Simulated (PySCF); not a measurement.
**Excited-state calculation, with input and output: C$_{6}$H$_{6}$N$_{2}$S**

- system: C$_{6}$H$_{6}$N$_{2}$S, SMILES CC(=S)c1ccnnc1
- method: TDDFT PBE0/def2-SVPD, vertical, gas phase, core orbitals frozen in the response (PySCF 2.14.0)

The geometry comes from this level: GFN2-xTB. It belongs to a series of runs on one base structure; here: PBE0/def2-SVPD; 1 states; grid level 3; guess atom.

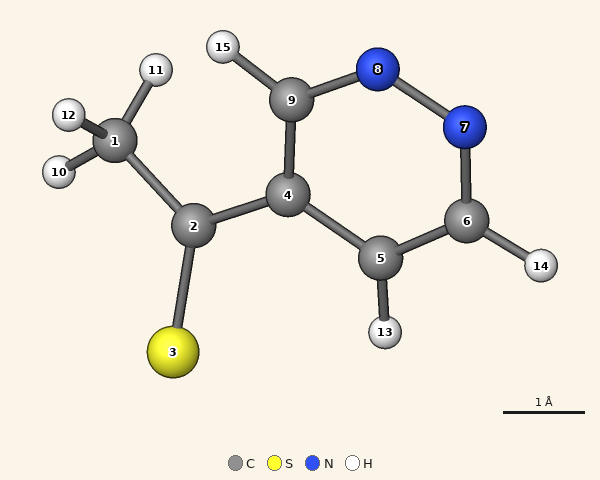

Fig. 1: The structure (ball-and-stick view, seen at a tilt; atoms are numbered from 1 in the order of the input).

Input file:
```
{"job": {"kind": "uv", "xc": "PBE0", "basis": "def2-SVPD", "nstates": 1, "ntriplets": 5, "tda": false, "scf": {"guess": "atom"}, "grid": 3}, "charge": 0, "multiplicity": 1}
C     -2.304098     0.136981    -0.487700
C     -1.256468    -0.451058     0.393128
S     -1.655276    -1.452035     1.623578
C      0.132670    -0.078812     0.171808
C      1.191588    -0.860830     0.629363
C      2.481567    -0.425874     0.351793
N      2.731045     0.664792    -0.350088
N      1.754735     1.423762    -0.739553
C      0.504720     1.105546    -0.493318
H     -3.247913    -0.382605    -0.343085
H     -2.010100     0.081552    -1.535520
H     -2.452825     1.188805    -0.235893
H      1.001810    -1.785535     1.153518
H      3.351017    -0.979808     0.674903
H     -0.226887     1.823107    -0.834845
```

The first line tells a small driver script what to run in PySCF; the rest is the geometry in Å.

Run on 1 CPU thread, shared host.

Run as:
```bash
OMP_NUM_THREADS=1 python <driver script> task.json out
```

What the program printed:
```
final grid: 190240 points
cycle   1  E = -738.7552467086  dE =  3.053e+00  |g| = 9.266e-01  |ddm| = 1.090e+01
cycle   2  E = -738.6411852483  dE =  1.141e-01  |g| = 1.089e+00  |ddm| = 1.002e+01
cycle   3  E = -738.9610987231  dE = -3.199e-01  |g| = 3.297e-01  |ddm| = 5.995e+00
cycle   4  E = -738.9920042882  dE = -3.091e-02  |g| = 8.572e-02  |ddm| = 1.014e+00
cycle   5  E = -738.9935133683  dE = -1.509e-03  |g| = 3.701e-02  |ddm| = 2.464e-01
cycle   6  E = -738.9938254600  dE = -3.121e-04  |g| = 1.536e-02  |ddm| = 1.497e-01
cycle   7  E = -738.9938829828  dE = -5.752e-05  |g| = 3.907e-03  |ddm| = 6.013e-02
cycle   8  E = -738.9938868979  dE = -3.915e-06  |g| = 9.095e-04  |ddm| = 1.145e-02
cycle   9  E = -738.9938870872  dE = -1.893e-07  |g| = 4.529e-04  |ddm| = 3.216e-03
cycle  10  E = -738.9938871467  dE = -5.944e-08  |g| = 1.284e-04  |ddm| = 1.851e-03
cycle  11  E = -738.9938871502  dE = -3.524e-09  |g| = 6.916e-05  |ddm| = 5.297e-04
cycle  12  E = -738.9938871515  dE = -1.296e-09  |g| = 1.546e-05  |ddm| = 2.303e-04
cycle  13  E = -738.9938871516  dE = -1.337e-10  |g| = 8.929e-06  |ddm| = 1.433e-04
converged SCF energy = -738.9938871516

Static polarisability (au): isotropic 106.042, principal 63.567 108.971 145.587

Singlet excitations
state   eV       nm        f      main configurations
  1   2.0524    604.1   0.00027   H->L 0.56, H-1->L 0.42

Triplet excitations (Tamm-Dancoff, eV): 1.5978 2.0005 2.6139 3.2554 3.9681
```

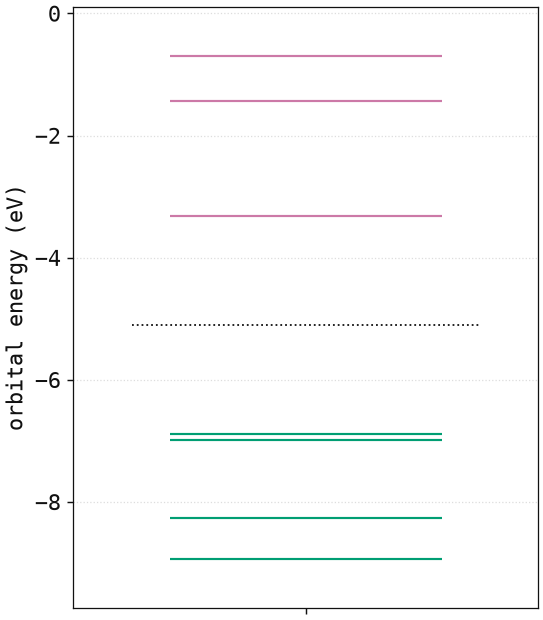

Fig. 2: Orbital energies near the frontier; the dotted line parts filled from empty levels, and levels within 0.02 eV of each other stand side by side. Highest filled −6.88 eV, lowest empty −3.31 eV, 3.57 eV apart.

Summary:

```json
{"quantity": "outcome", "value": "converged"}
{"quantity": "total energy", "value": "−738.993887 hartree"}
{"quantity": "HOMO", "value": "−6.88 eV"}
{"quantity": "LUMO", "value": "−3.31 eV"}
{"quantity": "dipole moment", "value": "2.24 D"}
{"quantity": "mean polarisability", "value": "106.04 a.u."}
{"quantity": "lowest singlet excitation", "value": "2.05 eV"}
{"quantity": "wall time", "value": "81 s"}
{"quantity": "peak memory", "value": "0.98 GiB"}
```

Notes:

Settings chosen away from the usual ones: PBE0/def2-SVPD; 1 states; grid level 3; guess atom.

Hardware used: one thread of Arm Neoverse N1. The machine was shared with other jobs.
